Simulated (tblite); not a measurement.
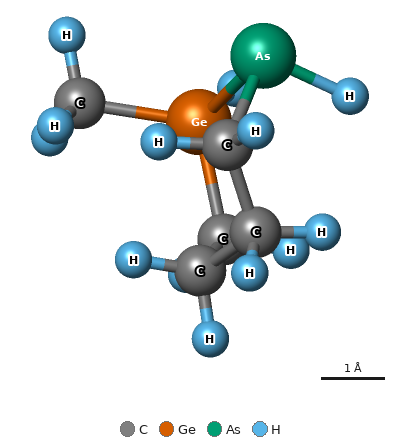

*The starting structure (ball-and-stick view, seen at a tilt). Sticks mark near contacts.*

## C5H13AsGe: geometry relaxation

System: C5H13AsGe.
Method: GFN2-xTB geometry optimisation, gas phase (tblite 0.8.0).

It belongs to a series of runs on one base structure; here: C replaced by Ge.

The input:
```
{"job": {"kind": "relax", "xc": "GFN2-xTB", "basis": "xTB"}, "charge": 0, "multiplicity": 1}
C      2.397100     0.702700    -0.740300
Ge     1.408900    -0.168500     0.685200
C      0.238700    -1.529900    -0.035800
C     -0.898100    -0.878500    -0.861200
C     -1.863100    -0.043600     0.008800
C     -1.338900     1.366500     0.314900
As    -0.000700     1.413000     1.781500
H      3.066200     1.481500    -0.305600
H      2.995400    -0.048900    -1.289300
H      1.666400     1.186000    -1.430000
H      2.400500    -0.812100     1.700800
H      0.821200    -2.199800    -0.692300
H     -0.198200    -2.128900     0.801700
H     -0.470800    -0.279500    -1.685100
H     -1.484300    -1.699900    -1.318100
H     -2.136400    -0.576700     0.947800
H     -2.800700     0.083000    -0.577100
H     -2.189800     1.993100     0.639900
H     -0.898100     1.838200    -0.584400
H     -0.720500     0.313000     2.635700
```

The first line tells a small driver script what to run in tblite; the rest is the geometry in Å.

Hardware: 1 CPU thread, shared host.

Command:
```bash
OMP_NUM_THREADS=1 python <driver script> task.json out
```

Log:
```
step      E/eV     max force
  0    -588.10379    1.371
  1    -588.21358    0.715
  2    -588.27502    0.492
  3    -588.29429    0.419
  4    -588.31118    0.242
  5    -588.31548    0.178
  6    -588.31990    0.181
  7    -588.32241    0.140
  8    -588.32442    0.095
  9    -588.32575    0.086
 10    -588.32689    0.090
 11    -588.32783    0.096
 12    -588.32866    0.068
 13    -588.32930    0.059
 14    -588.32982    0.050
 15    -588.33033    0.066
 16    -588.33085    0.058
 17    -588.33135    0.068
 18    -588.33176    0.059
 19    -588.33208    0.043
 20    -588.33233    0.039
 21    -588.33251    0.044
 22    -588.33264    0.040
 23    -588.33272    0.029
 24    -588.33281    0.024
 25    -588.33290    0.033
 26    -588.33301    0.034
 27    -588.33315    0.036
 28    -588.33331    0.034
 29    -588.33346    0.038
 30    -588.33362    0.038
 31    -588.33379    0.041
 32    -588.33399    0.051
 33    -588.33418    0.039
 34    -588.33435    0.030
 35    -588.33449    0.033
 36    -588.33463    0.038
 37    -588.33477    0.043
 38    -588.33489    0.030
 39    -588.33498    0.024
 40    -588.33506    0.021
 41    -588.33512    0.023
 42    -588.33519    0.022
 43    -588.33526    0.023
 44    -588.33535    0.025
 45    -588.33544    0.021
 46    -588.33553    0.022
 47    -588.33560    0.020
 48    -588.33567    0.020
 49    -588.33573    0.021
 50    -588.33581    0.024
 51    -588.33590    0.023
 52    -588.33599    0.030
 53    -588.33610    0.027
 54    -588.33620    0.019
 55    -588.33628    0.019
 56    -588.33636    0.018
 57    -588.33643    0.019
 58    -588.33650    0.021
 59    -588.33657    0.016
 60    -588.33662    0.015
 61    -588.33667    0.018
 62    -588.33673    0.024
 63    -588.33682    0.028
 64    -588.33690    0.021
 65    -588.33696    0.015
 66    -588.33701    0.017
 67    -588.33706    0.020
 68    -588.33713    0.022
 69    -588.33720    0.019
 70    -588.33726    0.017
 71    -588.33731    0.016
 72    -588.33735    0.018
 73    -588.33741    0.022
 74    -588.33746    0.017
 75    -588.33750    0.016
 76    -588.33752    0.010
 77    -588.33755    0.014
 78    -588.33757    0.016
 79    -588.33758    0.011
 80    -588.33760    0.009
```

Trajectory as extended XYZ (Å, eV, eV/Å), 11 of the 81 frames kept, from step=0 to step=80:
```
20
Properties=species:S:1:pos:R:3:forces:R:3 step=0 energy=-588.10379
C     2.3971    0.7027   -0.7403    0.4780   0.4470  -0.5550
Ge    1.4089   -0.1685    0.6852    0.2180   0.2540   1.3300
C     0.2387   -1.5299   -0.0358   -0.6470  -0.6930  -0.3420
C    -0.8981   -0.8785   -0.8612   -0.1310  -0.6860   0.4620
C    -1.8631   -0.0436    0.0088   -0.2350   0.2120  -0.6880
C    -1.3389    1.3665    0.3149   -0.2350  -0.1290   0.1590
As   -0.0007    1.4130    1.7815   -0.1820   0.0190   0.5770
H     3.0662    1.4815   -0.3056   -0.4340  -0.5600  -0.5630
H     2.9954   -0.0489   -1.2893   -0.2570   0.6720   0.1410
H     1.6664    1.1860   -1.4300    0.7450  -0.2910   0.3720
H     2.4005   -0.8121    1.7008   -0.1150   0.0450  -0.3480
H     0.8212   -2.1998   -0.6923   -0.3860   0.0490   0.2830
H    -0.1982   -2.1289    0.8017    0.2740   0.2880  -0.7390
H    -0.4708   -0.2795   -1.6851   -0.2290  -0.1220   0.3910
H    -1.4843   -1.6999   -1.3181    0.1850   0.3300   0.0550
H    -2.1364   -0.5767    0.9478    0.3030   0.2590  -0.5780
H    -2.8007    0.0830   -0.5771    0.3530  -0.1470   0.2720
H    -2.1898    1.9931    0.6399    0.2390  -0.1130  -0.2050
H    -0.8981    1.8382   -0.5844   -0.2610  -0.2220   0.3270
H    -0.7205    0.3130    2.6357    0.3170   0.3890  -0.3520
20
Properties=species:S:1:pos:R:3:forces:R:3 step=8 energy=-588.32442
C     2.4092    0.7062   -0.7324    0.0270   0.0280  -0.0190
Ge    1.4012   -0.1404    0.7537    0.0590  -0.0070  -0.0050
C     0.2181   -1.5369   -0.0361   -0.0590   0.0020  -0.0240
C    -0.9107   -0.9042   -0.8478   -0.0170   0.0200   0.0200
C    -1.8655   -0.0410   -0.0177    0.0220  -0.0160  -0.0060
C    -1.3439    1.3527    0.3355   -0.0460  -0.0350  -0.0150
As   -0.0268    1.4619    1.8351   -0.0280  -0.0740  -0.0080
H     3.0758    1.4759   -0.3546    0.0360   0.0120   0.0000
H     2.9990   -0.0101   -1.2958    0.0040  -0.0290   0.0390
H     1.7147    1.1795   -1.4229    0.0010   0.0160  -0.0020
H     2.4187   -0.8319    1.6725   -0.0200  -0.0030  -0.0730
H     0.7869   -2.2078   -0.6818    0.0280   0.0360   0.0160
H    -0.2049   -2.1501    0.7615   -0.0330  -0.0070   0.0040
H    -0.4855   -0.2910   -1.6502   -0.0200  -0.0530   0.0210
H    -1.4952   -1.7011   -1.3236    0.0330   0.0420   0.0210
H    -2.1163   -0.5746    0.9064   -0.0420  -0.0090  -0.0500
H    -2.7930    0.0761   -0.5907    0.0440   0.0110   0.0310
H    -2.1930    1.9819    0.6239   -0.0380  -0.0070  -0.0190
H    -0.9041    1.8212   -0.5512    0.0140  -0.0060   0.0350
H    -0.6899    0.3444    2.6131    0.0370   0.0810   0.0340
20
Properties=species:S:1:pos:R:3:forces:R:3 step=16 energy=-588.33085
C     2.4189    0.7129   -0.7315    0.0040  -0.0020  -0.0090
Ge    1.4016   -0.1354    0.7488    0.0220   0.0050   0.0170
C     0.2141   -1.5332   -0.0318   -0.0400   0.0050  -0.0380
C    -0.9133   -0.9059   -0.8458   -0.0290   0.0180  -0.0200
C    -1.8713   -0.0449   -0.0202   -0.0030  -0.0170  -0.0020
C    -1.3534    1.3458    0.3436   -0.0180  -0.0210  -0.0290
As   -0.0266    1.4652    1.8330   -0.0420  -0.0030   0.0400
H     3.0946    1.4790   -0.3613    0.0060  -0.0080   0.0330
H     3.0034   -0.0173   -1.2819    0.0070  -0.0150  -0.0090
H     1.7305    1.1878   -1.4266    0.0060   0.0080  -0.0240
H     2.4244   -0.8455    1.6395    0.0010  -0.0010  -0.0040
H     0.7932   -2.1960   -0.6757    0.0040  -0.0120  -0.0030
H    -0.2164   -2.1511    0.7584    0.0300   0.0080   0.0290
H    -0.4869   -0.2988   -1.6502   -0.0130   0.0050  -0.0060
H    -1.4975   -1.7021   -1.3201    0.0190  -0.0080   0.0050
H    -2.1375   -0.5867    0.8938   -0.0140   0.0000   0.0000
H    -2.7930    0.0808   -0.5992    0.0230  -0.0010  -0.0060
H    -2.2099    1.9730    0.6150    0.0150   0.0040   0.0410
H    -0.9013    1.8149   -0.5359   -0.0030   0.0010  -0.0190
H    -0.6789    0.3680    2.6449    0.0250   0.0330   0.0050
20
Properties=species:S:1:pos:R:3:forces:R:3 step=24 energy=-588.33281
C     2.4244    0.7134   -0.7331    0.0040  -0.0050   0.0060
Ge    1.4014   -0.1297    0.7467    0.0090  -0.0040   0.0020
C     0.2134   -1.5273   -0.0343   -0.0130   0.0010  -0.0110
C    -0.9177   -0.9077   -0.8484   -0.0120   0.0100  -0.0050
C    -1.8775   -0.0489   -0.0234   -0.0070  -0.0050   0.0020
C    -1.3581    1.3398    0.3459   -0.0090  -0.0080  -0.0040
As   -0.0304    1.4707    1.8342    0.0170  -0.0080   0.0090
H     3.1027    1.4717   -0.3518    0.0120   0.0000  -0.0020
H     3.0071   -0.0229   -1.2778    0.0100  -0.0010  -0.0030
H     1.7470    1.1939   -1.4354    0.0090   0.0060   0.0010
H     2.4277   -0.8511    1.6261   -0.0100   0.0140   0.0040
H     0.7927   -2.1934   -0.6748    0.0040  -0.0030  -0.0040
H    -0.2084   -2.1412    0.7640   -0.0030   0.0000   0.0060
H    -0.4971   -0.2988   -1.6545    0.0030   0.0000  -0.0010
H    -1.4962   -1.7085   -1.3219    0.0020  -0.0030   0.0140
H    -2.1528   -0.5921    0.8867   -0.0020  -0.0050   0.0030
H    -2.7935    0.0821   -0.6094    0.0010   0.0020  -0.0020
H    -2.2111    1.9679    0.6263   -0.0090  -0.0060   0.0020
H    -0.9082    1.8104   -0.5346   -0.0110   0.0080   0.0020
H    -0.6704    0.3825    2.6664    0.0080   0.0080  -0.0210
20
Properties=species:S:1:pos:R:3:forces:R:3 step=32 energy=-588.33399
C     2.4429    0.7119   -0.7332    0.0030  -0.0020   0.0020
Ge    1.4033   -0.1277    0.7369    0.0320   0.0310   0.0250
C     0.2113   -1.5228   -0.0380   -0.0050  -0.0070  -0.0040
C    -0.9244   -0.9089   -0.8493   -0.0050   0.0050   0.0030
C    -1.8852   -0.0523   -0.0239   -0.0040  -0.0070  -0.0030
C    -1.3674    1.3354    0.3518   -0.0240  -0.0030  -0.0230
As   -0.0233    1.4752    1.8235    0.0070   0.0070  -0.0060
H     3.1261    1.4618   -0.3433    0.0070  -0.0070  -0.0010
H     3.0222   -0.0270   -1.2784    0.0040   0.0040  -0.0040
H     1.7742    1.2038   -1.4359    0.0100   0.0000  -0.0030
H     2.4217   -0.8409    1.6323   -0.0140  -0.0020  -0.0100
H     0.7864   -2.1922   -0.6783    0.0100  -0.0140  -0.0050
H    -0.2070   -2.1307    0.7664   -0.0050  -0.0160   0.0060
H    -0.5094   -0.2999   -1.6586   -0.0040  -0.0160  -0.0010
H    -1.5007   -1.7167   -1.3140    0.0010   0.0220  -0.0080
H    -2.1672   -0.6012    0.8811    0.0090   0.0130   0.0080
H    -2.7973    0.0839   -0.6153   -0.0020  -0.0030   0.0090
H    -2.2227    1.9535    0.6459   -0.0100   0.0100   0.0040
H    -0.9326    1.8151   -0.5312   -0.0090   0.0100  -0.0090
H    -0.6562    0.3903    2.6584   -0.0020  -0.0230   0.0200
20
Properties=species:S:1:pos:R:3:forces:R:3 step=40 energy=-588.33506
C     2.4658    0.7103   -0.7334   -0.0020  -0.0040  -0.0010
Ge    1.4068   -0.1218    0.7288    0.0080   0.0100   0.0020
C     0.2105   -1.5205   -0.0400   -0.0110   0.0010  -0.0090
C    -0.9298   -0.9095   -0.8487   -0.0070   0.0020  -0.0040
C    -1.8936   -0.0541   -0.0240    0.0070  -0.0050  -0.0010
C    -1.3836    1.3361    0.3522   -0.0090  -0.0060  -0.0040
As   -0.0243    1.4788    1.8122    0.0030   0.0150  -0.0120
H     3.1566    1.4497   -0.3365   -0.0030  -0.0080   0.0050
H     3.0398   -0.0309   -1.2809   -0.0020  -0.0090   0.0050
H     1.8068    1.2138   -1.4371    0.0050   0.0030  -0.0020
H     2.4127   -0.8351    1.6373   -0.0060  -0.0040  -0.0090
H     0.7834   -2.1933   -0.6794    0.0010   0.0040  -0.0080
H    -0.2044   -2.1274    0.7676    0.0010   0.0040   0.0050
H    -0.5190   -0.3049   -1.6634    0.0040   0.0130   0.0160
H    -1.5073   -1.7171   -1.3116    0.0040  -0.0060   0.0040
H    -2.1730   -0.6012    0.8829    0.0100   0.0030  -0.0050
H    -2.8064    0.0785   -0.6157    0.0070  -0.0110   0.0150
H    -2.2407    1.9440    0.6634   -0.0040   0.0020  -0.0030
H    -0.9667    1.8264   -0.5341    0.0030   0.0010   0.0100
H    -0.6386    0.3889    2.6573   -0.0100  -0.0060  -0.0020
20
Properties=species:S:1:pos:R:3:forces:R:3 step=48 energy=-588.33567
C     2.4786    0.7064   -0.7342    0.0000   0.0000   0.0040
Ge    1.4057   -0.1157    0.7226    0.0000  -0.0010   0.0000
C     0.2110   -1.5164   -0.0425   -0.0150   0.0010  -0.0100
C    -0.9320   -0.9078   -0.8483   -0.0060   0.0110  -0.0040
C    -1.8972   -0.0573   -0.0207    0.0030  -0.0010   0.0040
C    -1.3960    1.3373    0.3514    0.0010  -0.0070   0.0030
As   -0.0286    1.4850    1.8034    0.0070   0.0150  -0.0050
H     3.1751    1.4352   -0.3281    0.0070  -0.0020  -0.0050
H     3.0473   -0.0414   -1.2785   -0.0050   0.0000   0.0020
H     1.8316    1.2214   -1.4407    0.0040  -0.0040   0.0000
H     2.4031   -0.8367    1.6330    0.0040   0.0050   0.0070
H     0.7815   -2.1886   -0.6849    0.0060   0.0010   0.0070
H    -0.2005   -2.1217    0.7682    0.0030  -0.0060  -0.0060
H    -0.5221   -0.2972   -1.6586   -0.0050  -0.0010  -0.0070
H    -1.5068   -1.7171   -1.3123    0.0080   0.0120  -0.0040
H    -2.1657   -0.6039    0.8897   -0.0010  -0.0010  -0.0030
H    -2.8148    0.0652   -0.6069    0.0040  -0.0010   0.0140
H    -2.2562    1.9382    0.6686    0.0060  -0.0020  -0.0020
H    -0.9858    1.8345   -0.5342   -0.0090  -0.0180  -0.0020
H    -0.6332    0.3913    2.6501   -0.0130  -0.0020   0.0060
20
Properties=species:S:1:pos:R:3:forces:R:3 step=56 energy=-588.33636
C     2.4952    0.7008   -0.7327    0.0020  -0.0030   0.0000
Ge    1.4044   -0.1084    0.7185   -0.0070  -0.0060  -0.0070
C     0.2109   -1.5098   -0.0491   -0.0060  -0.0030  -0.0110
C    -0.9350   -0.9016   -0.8517   -0.0060   0.0020   0.0100
C    -1.9012   -0.0641   -0.0117   -0.0090  -0.0010  -0.0010
C    -1.4093    1.3352    0.3527    0.0020  -0.0030  -0.0070
As   -0.0321    1.4956    1.7933   -0.0010   0.0100  -0.0060
H     3.2041    1.4154   -0.3228    0.0000  -0.0020  -0.0040
H     3.0524   -0.0580   -1.2737    0.0000   0.0000  -0.0010
H     1.8632    1.2278   -1.4439   -0.0030  -0.0040   0.0090
H     2.3945   -0.8321    1.6343    0.0040   0.0050   0.0140
H     0.7842   -2.1801   -0.6907    0.0030   0.0050  -0.0100
H    -0.1976   -2.1187    0.7606    0.0000   0.0050  -0.0100
H    -0.5300   -0.2818   -1.6583   -0.0070  -0.0090   0.0140
H    -1.5062   -1.7095   -1.3223    0.0090   0.0070   0.0020
H    -2.1541   -0.6139    0.9010    0.0110  -0.0070   0.0010
H    -2.8277    0.0502   -0.5843   -0.0060  -0.0050  -0.0110
H    -2.2709    1.9312    0.6755    0.0070  -0.0040  -0.0010
H    -1.0134    1.8285   -0.5409    0.0060   0.0100   0.0010
H    -0.6364    0.4041    2.6433    0.0020   0.0020   0.0180
20
Properties=species:S:1:pos:R:3:forces:R:3 step=64 energy=-588.33690
C     2.5095    0.6926   -0.7296    0.0020   0.0020  -0.0090
Ge    1.4030   -0.1045    0.7169   -0.0170   0.0010  -0.0110
C     0.2110   -1.5048   -0.0587    0.0110  -0.0060   0.0010
C    -0.9393   -0.8962   -0.8544    0.0150  -0.0140   0.0020
C    -1.9065   -0.0707   -0.0057    0.0040  -0.0020  -0.0030
C    -1.4207    1.3323    0.3512   -0.0020   0.0100   0.0090
As   -0.0351    1.5061    1.7815    0.0060   0.0050   0.0060
H     3.2292    1.3965   -0.3199   -0.0100  -0.0040   0.0040
H     3.0562   -0.0728   -1.2722   -0.0040  -0.0040   0.0050
H     1.8853    1.2290   -1.4405   -0.0030   0.0010   0.0060
H     2.3853   -0.8209    1.6462    0.0020  -0.0110   0.0110
H     0.7853   -2.1681   -0.7071    0.0020   0.0060   0.0010
H    -0.1944   -2.1203    0.7477    0.0070   0.0000  -0.0120
H    -0.5392   -0.2679   -1.6561   -0.0010  -0.0030  -0.0020
H    -1.5050   -1.7042   -1.3304   -0.0040   0.0000  -0.0030
H    -2.1414   -0.6235    0.9100    0.0010   0.0010   0.0060
H    -2.8408    0.0312   -0.5678   -0.0030   0.0110  -0.0050
H    -2.2821    1.9244    0.6797   -0.0130   0.0050   0.0020
H    -1.0326    1.8286   -0.5444   -0.0030  -0.0060  -0.0030
H    -0.6329    0.4239    2.6506    0.0090   0.0080  -0.0030
20
Properties=species:S:1:pos:R:3:forces:R:3 step=72 energy=-588.33735
C     2.5165    0.6842   -0.7270    0.0010   0.0050   0.0010
Ge    1.3994   -0.1021    0.7167   -0.0170   0.0020  -0.0060
C     0.2147   -1.5031   -0.0688    0.0040  -0.0020   0.0080
C    -0.9406   -0.8934   -0.8566    0.0130  -0.0110   0.0000
C    -1.9077   -0.0748    0.0003    0.0040  -0.0060  -0.0060
C    -1.4314    1.3327    0.3530    0.0080   0.0010  -0.0040
As   -0.0345    1.5208    1.7711    0.0020  -0.0040  -0.0030
H     3.2427    1.3794   -0.3140   -0.0010  -0.0010  -0.0020
H     3.0550   -0.0870   -1.2698   -0.0060   0.0060   0.0040
H     1.8985    1.2297   -1.4367    0.0030  -0.0070   0.0040
H     2.3712   -0.8162    1.6599    0.0000  -0.0080  -0.0010
H     0.7925   -2.1564   -0.7247   -0.0020   0.0130   0.0060
H    -0.1856   -2.1291    0.7316    0.0020  -0.0040  -0.0060
H    -0.5451   -0.2601   -1.6566    0.0010   0.0050   0.0000
H    -1.5045   -1.7004   -1.3364   -0.0090   0.0010   0.0060
H    -2.1311   -0.6288    0.9179   -0.0030  -0.0040   0.0030
H    -2.8464    0.0212   -0.5554   -0.0050   0.0010  -0.0010
H    -2.2965    1.9198    0.6822    0.0090  -0.0040   0.0080
H    -1.0503    1.8271   -0.5464   -0.0050   0.0090  -0.0080
H    -0.6218    0.4469    2.6567   -0.0010   0.0060  -0.0020
20
Properties=species:S:1:pos:R:3:forces:R:3 step=80 energy=-588.33760
C     2.5202    0.6805   -0.7239    0.0000  -0.0010   0.0010
Ge    1.3959   -0.1005    0.7168    0.0000  -0.0050   0.0030
C     0.2162   -1.5021   -0.0732    0.0030  -0.0010   0.0000
C    -0.9413   -0.8930   -0.8576    0.0030  -0.0020  -0.0010
C    -1.9076   -0.0772    0.0026    0.0000   0.0000   0.0010
C    -1.4350    1.3325    0.3519    0.0000   0.0010   0.0030
As   -0.0320    1.5301    1.7630   -0.0050  -0.0020  -0.0070
H     3.2507    1.3705   -0.3101   -0.0020   0.0000  -0.0030
H     3.0532   -0.0943   -1.2667    0.0020   0.0040   0.0000
H     1.9060    1.2296   -1.4340    0.0020  -0.0010   0.0030
H     2.3609   -0.8175    1.6648    0.0050  -0.0040  -0.0010
H     0.7991   -2.1455   -0.7338   -0.0020   0.0000  -0.0020
H    -0.1799   -2.1377    0.7215    0.0000   0.0040  -0.0020
H    -0.5480   -0.2567   -1.6563    0.0010  -0.0010  -0.0050
H    -1.5066   -1.6990   -1.3374    0.0010  -0.0030   0.0000
H    -2.1256   -0.6319    0.9212    0.0010   0.0010   0.0070
H    -2.8493    0.0151   -0.5489   -0.0010   0.0030  -0.0010
H    -2.3003    1.9144    0.6893    0.0000   0.0020   0.0010
H    -1.0646    1.8301   -0.5507   -0.0020   0.0010   0.0040
H    -0.6171    0.4635    2.6585   -0.0040   0.0050  -0.0010
```

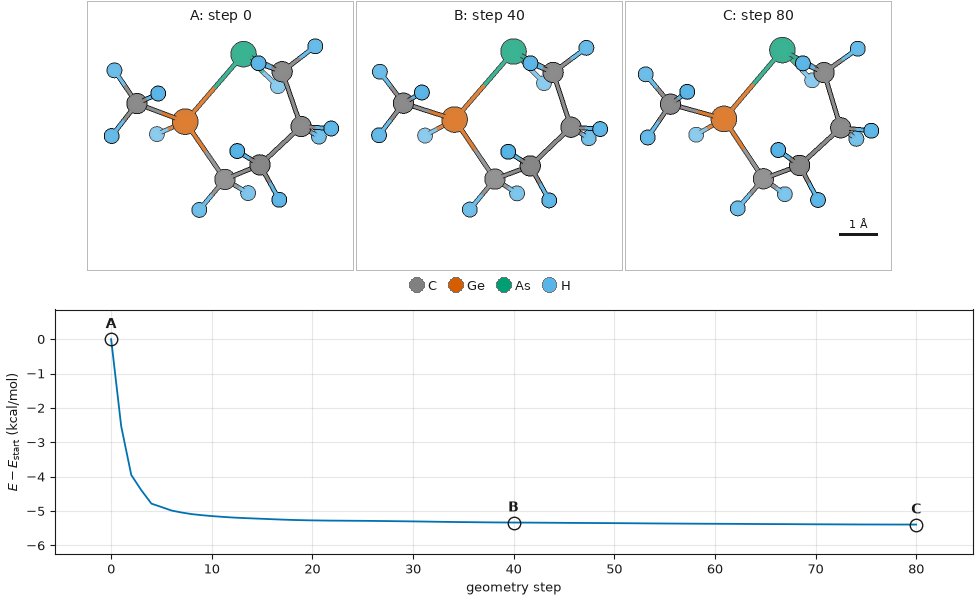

*Frames of the relaxation (ball-and-stick view, seen on its broad side) above the curves, on which the letters mark them (steps are counted from 0).*

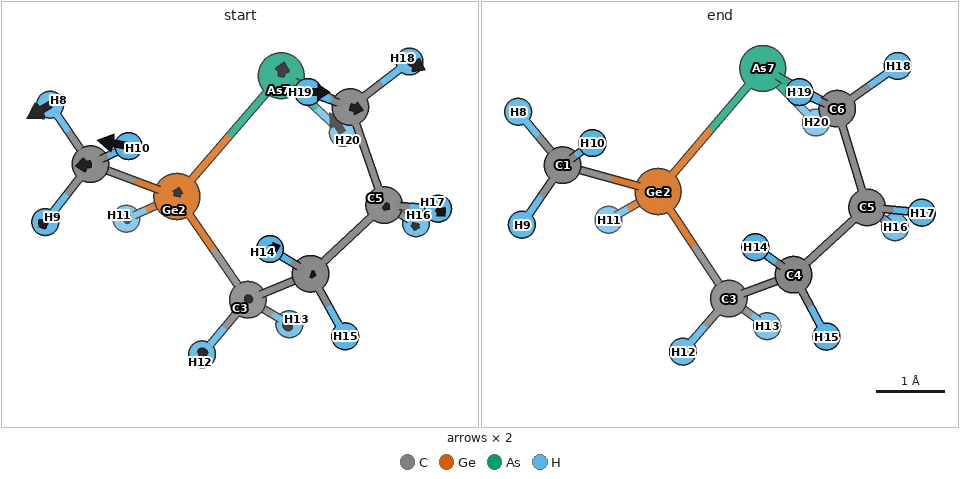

*Before (left) and after (right) the relaxation, at one scale (ball-and-stick view, seen on its broad side). The black arrows give the displacements, magnified 2 times.*

The atom that moves furthest after the best rigid fit is H10 (0.24 Å). By element the largest moves are H 0.24 Å, C 0.13 Å, As 0.12 Å, Ge 0.08 Å. Among the contacts that change: Ge2–C3 1.935 → 1.995 Å, As7–H20 1.568 → 1.511 Å, C1–Ge2 1.941 → 1.987 Å, Ge2–H11 1.559 → 1.531 Å. Among the angles that change: C5–C6–As7 113.5° → 118.0°, As7–Ge2–H11 110.5° → 115.0°, C1–Ge2–H11 109.9° → 106.0°. Over 80 geometry steps the energy falls by 5.39 kcal/mol. Largest force component: 1.3 eV/Å at the start, 0.007 eV/Å at the end. (Atoms are counted from 1 in the order of the input.)

Key numbers:

| quantity | value |
| --- | --- |
| outcome | converged |
| total energy | −588.3376 eV |
| wall time | 2 s |
| peak memory | 0.18 GiB |

Hardware used: one thread of Intel Xeon at 2.5 GHz. The machine was shared with other jobs.
